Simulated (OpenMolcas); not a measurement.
SiH3I: excited-state calculation (part 1 of 3)

System: SiH3I.
Method: CASPT2/ANO-R1, sfX2C (OpenMolcas 26.06).

The geometry comes from this level: PBE0-D4/def2-TZVP.

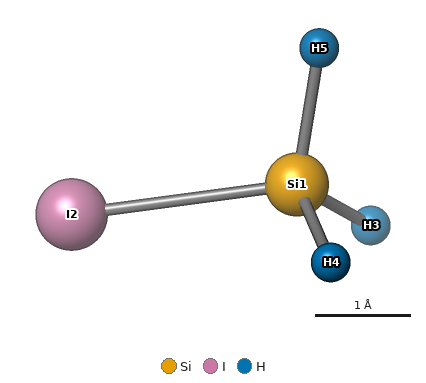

The input geometry (ball-and-stick view, seen at a tilt; atoms are numbered from 1 in the order of the input). Bond lengths as drawn: H–Si 1.48 Å and I–Si 2.44 Å.

Input file:
```
&GATEWAY
BasisSet
Si.ANO-R1....
Si1 -0.165600 0.069300 -0.077300 angstrom
End of Basis
BasisSet
I.ANO-R1....
I2 1.907700 -0.923300 0.737800 angstrom
End of Basis
BasisSet
H.ANO-R1....
H3 -1.144400 0.089000 1.033900 angstrom
H4 -0.671300 -0.755700 -1.198400 angstrom
H5 0.123500 1.447000 -0.537300 angstrom
End of Basis
RICD
Finite
RX2C
&SEWARD
&RASSCF
FileOrb = $CurrDir/step2.RasOrb
Spin = 1
Nactel = 6 0 0
Inactive = 32
Ras2 = 5
CIRoot = 2 2 1
OrbListing = Nothing
&CASPT2
XMultistate = all
IPEA = 0.1
Imaginary = 0.1
&RASSI
NrOfJobIphs = 1 all
IphNames
JOBMIX
EJob
```

Machine: 1 thread of Intel Xeon (Sapphire Rapids), 64 GiB of memory available, shared host.

Command:
```bash
export MOLCAS_MEM=1860
pymolcas step9.input > step9.log
```

Log:
```
--- Start Module: gateway ---

                                              &GATEWAY

                       available to each process: 1.9 GB of memory, 1 thread

++    Symmetry information:
      ---------------------

                    Character Table for C1

                             E
                    a        1  x, y, xy, Rz, z, xz, Ry, yz, Rx, I
--

++    Basis set information:
      ----------------------

      Basis set label: SI.ANO-R...4S3P1D.

      Electronic valence basis set:
      ------------------
      Associated Effective Charge  14.000000 au
      Associated Actual Charge     14.000000 au
      Nuclear Model: Finite nucleus - Gaussian distribution
        Gaussian exponent, Xi/bohr**(-2):  4.34677E+08

      Shell  nPrim  nBasis  Cartesian Spherical Contaminant
         s      16       4        X
         p      11       3        X
         d       7       1                 X

      Basis set label: I.ANO-R...6S5P3D1F.

      Electronic valence basis set:
      ------------------
      Associated Effective Charge  53.000000 au
      Associated Actual Charge     53.000000 au
      Nuclear Model: Finite nucleus - Gaussian distribution
        Gaussian exponent, Xi/bohr**(-2):  1.84442E+08

      Shell  nPrim  nBasis  Cartesian Spherical Contaminant
         s      23       6        X
         p      18       5        X
         d      12       3                 X
         f       6       1                 X

      Basis set label: H.ANO-R...2S1P.

      Electronic valence basis set:
      ------------------
      Associated Effective Charge   1.000000 au
      Associated Actual Charge      1.000000 au
      Nuclear Model: Finite nucleus - Gaussian distribution
        Gaussian exponent, Xi/bohr**(-2):  2.12482E+09

      Shell  nPrim  nBasis  Cartesian Spherical Contaminant
         s       7       2        X
         p       4       1        X
--

++    Molecular structure info:
      -------------------------

                    ************************************************
                    **** Cartesian Coordinates / bohr, angstrom ****
                    ************************************************

     Center  Label                x              y              z                     x              y              z
        1      SI1             -0.312939       0.130958      -0.146076             -0.165600       0.069300      -0.077300
        2      I2               3.605031      -1.744784       1.394240              1.907700      -0.923300       0.737800
        3      H3              -2.162603       0.168186       1.953788             -1.144400       0.089000       1.033900
        4      H4              -1.268573      -1.428066      -2.264648             -0.671300      -0.755700      -1.198400
        5      H5               0.233381       2.734434      -1.015350              0.123500       1.447000      -0.537300

                    ***************************************
                    *    InterNuclear Distances / bohr    *
                    ***************************************

               1 SI1           2 I2            3 H3            4 H4            5 H5
    1 SI1      0.000000
    2 I2       4.608846        0.000000
    3 H3       2.798584        6.102306        0.000000
    4 H4       2.798596        6.102441        4.598098        0.000000
    5 H5       2.798605        6.102257        4.598059        4.598154        0.000000

                    *******************************************
                    *    InterNuclear Distances / angstrom    *
                    *******************************************

               1 SI1           2 I2            3 H3            4 H4            5 H5
    1 SI1      0.000000
    2 I2       2.438896        0.000000
    3 H3       1.480947        3.229201        0.000000
    4 H4       1.480953        3.229273        2.433209        0.000000
    5 H5       1.480958        3.229175        2.433188        2.433238        0.000000

                    **************************************
                    *    Valence Bond Angles / degree    *
                    **************************************
                          Atom centers                 Phi
                      3 H3       1 SI1      4 H4       110.47
                      3 H3       1 SI1      5 H5       110.47
                      4 H4       1 SI1      5 H5       110.47
--

            Nuclear Potential Energy            202.71031620 au

--- Stop Module: gateway /rc=_RC_ALL_IS_WELL_ ---
--- Module gateway spent 7 seconds ---

--- Start Module: seward ---

                                              &SEWARD

                       available to each process: 1.9 GB of memory, 1 thread

               SEWARD will generate:
                  Multipole Moment integrals up to order  2
                  Kinetic Energy integrals
                  Nuclear Attraction integrals (finite nuclei - Gaussian type)
                  One-Electron Hamiltonian integrals
                  Velocity integrals
                  Relativistic X2C integrals
                  Orbital angular momentum around (  2.8214  -1.3696   1.0862 )
                  Velocity quadrupole around (  2.8214  -1.3696   1.0862 )
                  Atomic mean-field integrals
                  RI decomposed two-electron repulsion integrals stored Cholesky style
                   - acCD auxiliary basis
                   - CD Threshold:   1.00E-04

                   Integrals are discarded if absolute value <: 1.00E-14
                   Integral cutoff threshold is set to       <: 1.00E-16

            Nuclear Potential Energy            202.71031620 au

      Basis set specifications :
      Symmetry species         a
      Basis functions           76

--- Stop Module: seward /rc=_RC_ALL_IS_WELL_ ---
--- Module seward spent 3 seconds ---

--- Start Module: rasscf ---

                                              &RASSCF

                       available to each process: 1.9 GB of memory, 1 thread

      Header of the ONEINT file:
      --------------------------

      OrdInt status: non-squared

      Cartesian coordinates in angstrom:
      -----------------------------------------------------
      No.  Label        X            Y            Z
      -----------------------------------------------------
       1   SI1       -0.16560000   0.06930000  -0.07730000
       2   I2         1.90770000  -0.92330000   0.73780000
       3   H3        -1.14440000   0.08900000   1.03390000
       4   H4        -0.67130000  -0.75570000  -1.19840000
       5   H5         0.12350000   1.44700000  -0.53730000
      -----------------------------------------------------
      Nuclear repulsion energy =  202.71031620

++    Wave function specifications:
      -----------------------------

      Number of closed shell electrons          64
      Number of electrons in active shells       6
      Max number of holes in RAS1 space          0
      Max nr of electrons in RAS3 space          0
      Number of inactive orbitals               32
      Number of active orbitals                  5
      Number of secondary orbitals              39
      Spin quantum number                      0.0
      State symmetry                             1
--

++    Orbital specifications:
      -----------------------

      Symmetry species                           1
                                                 a
      Frozen orbitals                            0
      Inactive orbitals                         32
      Active orbitals                            5
      RAS1 orbitals                              0
      RAS2 orbitals                              5
      RAS3 orbitals                              0
      Secondary orbitals                        39
      Deleted orbitals                           0
      Number of basis functions                 76
--

++    CI expansion specifications:
      ----------------------------

      Number of CSFs                            50
      Number of spin combinations               55
      Number of determinants                   100
      Number of root(s) required                 2
      Root chosen for geometry opt.              2
      CI roots used                              1     2
      weights                                0.500 0.500
      highest root included in the CI            2
      max. size of the explicit Hamiltonian     50
--

++    Optimization specifications:
      ----------------------------

      RASSCF algorithm: LK RI/DF
      Maximum number of macro iterations       200
      Maximum number of SX iterations          100
      Threshold for RASSCF energy            1.000E-08
      Threshold for max MO rotation          1.000E-01
      Threshold for max BLB element          1.000E-04
      Level shift parameter                  5.000E-01
      Make Quasi-Newton update
--

      The MO-coefficients are taken from the file:
      step2.RasOrb
      Title: RASSCF average (pseudo-natural) orbitals

      Total molecular charge    0.00

      ************************************************************************************************************************
      *                                            Wave function control section                                             *
      ************************************************************************************************************************

                                         RASSCF iterations: Energy and convergence statistics
                                         ----------------------------------------------------

          iter iter root      energy       change     param      element    value   shift minimum  type update hh:mm:ss
 Nr of preliminary CI iterations:   1
      Total energies have been shifted. Add                -7000.00 au
        1   1    5    0  -403.97324381    0.00E+00  -2.45E-05   31  73 1 -3.88E-06   0.24   0.00    SX    NO    0:00:00
        2   1    4    0  -403.97324381   -3.69E-10  -1.62E-05   36  46 1  1.75E-06   0.24   0.00    SX    NO    0:00:00
        3   1    3    0  -403.97324381   -1.28E-10  -1.12E-05   36  46 1  1.29E-06   0.24   0.00    SX    NO    0:00:00
        4   1    3    0  -403.97324381   -6.28E-11   9.08E-06   36  46 1  9.74E-07   0.24   0.00    SX    NO    0:00:00
      Convergence after  4 iterations
        5   1    3    0  -403.97324381   -5.00E-11   9.08E-06   36  46 1  7.56E-07   0.24   0.00    SX    NO    0:00:00

      ************************************************************************************************************************
                                                      Wave function printout:
                       occupation of active orbitals, and spin coupling of open shells (u,d: Spin up or down)
      ************************************************************************************************************************

      Note: transformation to natural orbitals
      has been made, which may change the order of the CSFs.

      printout of CI-coefficients larger than  0.05 for root  1
      energy=   -7404.089892
      conf/sym  11111     Coeff  Weight
             1  22200  -0.98674 0.97366
             7  2u2d0   0.06541 0.00428
            15  u22d0  -0.07169 0.00514
            32  ud202   0.05969 0.00356
            38  02202   0.05592 0.00313

      printout of CI-coefficients larger than  0.05 for root  2
      energy=   -7403.856596
      conf/sym  11111     Coeff  Weight
             2  22ud0  -0.98591 0.97203
             8  2ud20  -0.08498 0.00722
            16  u2d20   0.09249 0.00855
            33  udud2   0.06127 0.00375
            39  02ud2   0.05419 0.00294

      Natural orbitals and occupation numbers for root  1
      sym 1:   1.985472   1.980171   1.999063   0.013672   0.021622

      Natural orbitals and occupation numbers for root  2
      sym 1:   1.978666   1.999325   1.002978   0.998711   0.020320

      ************************************************************************************************************************
      *                                                    Final results                                                     *
      ************************************************************************************************************************

++    Final optimization conditions:
      ------------------------------

      Average CI energy                           -7403.97324381
      RASSCF energy for state  2                  -7403.85659567
      Super-CI energy                                -0.00000000
      RASSCF energy change                           -0.00000000
      Max change in MO coefficients               9.651E-06
      Max non-diagonal density matrix element     9.079E-06
      Maximum BLB matrix element                  7.563E-07
      (orbital pair  36,  46 in symmetry   1)
      Norm of electronic gradient            7.741E-02
--

      Final state energy(ies):
      ------------------------

::    RASSCF root number  1 Total energy:  -7404.08989195
::    RASSCF root number  2 Total energy:  -7403.85659567
      Von Neumann Entropy (Root   1) =  0.14513

      Mulliken population analysis for root number:  1
      -----------------------------------------------

++    Molecular charges:
      ------------------

      Mulliken charges per centre
      ---------------------------

                SI1     I2      H3      H4      H5
      Total   14.0979 53.0814  0.9302  0.9453  0.9453

      N-E     -0.0979 -0.0814  0.0698  0.0547  0.0547

      Total electronic charge=   70.000000

      Total            charge=   -0.000000
--
```

The OpenMolcas run behind this (5 atoms in its input) took 15 s of wall time on one thread of Intel Xeon Platinum 8488C (Sapphire Rapids). The machine was shared, so the time is rough.
